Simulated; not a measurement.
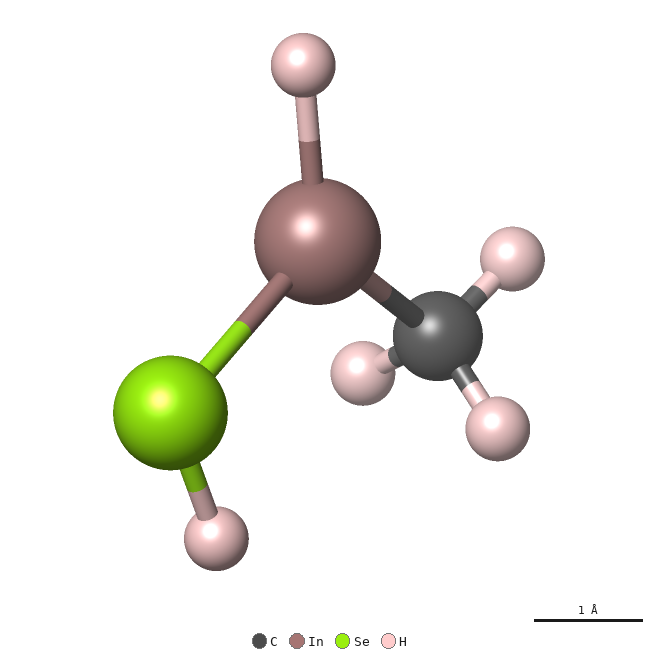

Starting geometry of the run.

Input:

```yaml
crystal:
  periodic: [false, false, false]
  atoms:
    - {symbol: C, position_ang: [-1.285334, -0.007846, -0.057067]}
    - {symbol: In, position_ang: [0.672393, 0.786341, 0.300756]}
    - {symbol: Se, position_ang: [2.597670, -0.768779, -0.169335]}
    - {symbol: H, position_ang: [-2.048253, 0.767893, 0.001328]}
    - {symbol: H, position_ang: [-1.315150, -0.472599, -1.043197]}
    - {symbol: H, position_ang: [-1.499112, -0.774654, 0.689731]}
    - {symbol: H, position_ang: [1.169953, 2.327856, 0.870675]}
    - {symbol: H, position_ang: [1.707833, -1.858213, -0.592901]}
basis:
  gaussian: {orbitals: def2-SVP}
hamiltonian: {xc: {name: revPBE}, dispersion: d3bj}
md: {timestep: 1 fs, n_steps: 30, ensemble: nvt_nose_hoover, temperature: 300, initial_velocities: maxwell_boltzmann, seed: 278}
```

Command:

```sh
dft run in.yaml --threads 4 --pin off --events-out ev --progress --plain --max-ram 10444MiB
```

What the program printed (its end):

```
mean field -71629.20646995 eV, -2632.3247857506 hartree, gradient 1.4e-5 eV, S^2 0.000000; 1 other end points of the search recorded, 0 dependent functions left out
the calculation of the forces begins
reference -71629.20652270 eV, -2632.3247876891 hartree; 33, 33 occupied and 64, 64 virtual orbitals, 1110 factors
md step    30: t =    30.00 fs  T =   141.2 K  F+E_penalty+E_count = -71629.54903403 eV  E_kin = 0.109508 eV  conserved = -71629.44418600 eV  (27 SCF iters, 3 dispersion substeps)
Total energy: -71629.54908679 eV, -2632.3373766872 hartree
Atom 0 at    -1.307663    -0.089092    -0.076193 Å, force     0.137581     2.030643    -1.271544 eV/Å
Atom 1 at     0.689762     0.794955     0.306856 Å, force    -0.748633     0.660793     0.095511 eV/Å
Atom 2 at     2.575107    -0.766891    -0.169631 Å, force     1.135416     0.201590     0.058209 eV/Å
Atom 3 at    -2.197453     0.565032     0.150080 Å, force     0.617661    -0.277130    -0.225293 eV/Å
Atom 4 at    -1.216615    -0.294120    -1.177071 Å, force    -0.305370     0.263547     0.284791 eV/Å
Atom 5 at    -1.433782    -1.032802     0.367242 Å, force    -0.131251    -1.883927     1.175510 eV/Å
Atom 6 at     1.241445     2.459675     0.579966 Å, force    -0.148937    -0.298833     0.037862 eV/Å
Atom 7 at     1.676990    -1.868529    -0.438363 Å, force    -0.556466    -0.696684    -0.155045 eV/Å
Dipole moment:    -0.390324    -0.021397     0.025370 e Å
```

Self-consistency was reached.

Cost: a run of the calculation behind this (8 atoms in its input) took 27 s on 4 threads of Arm Neoverse V1. The host was shared, and the program was a development build.
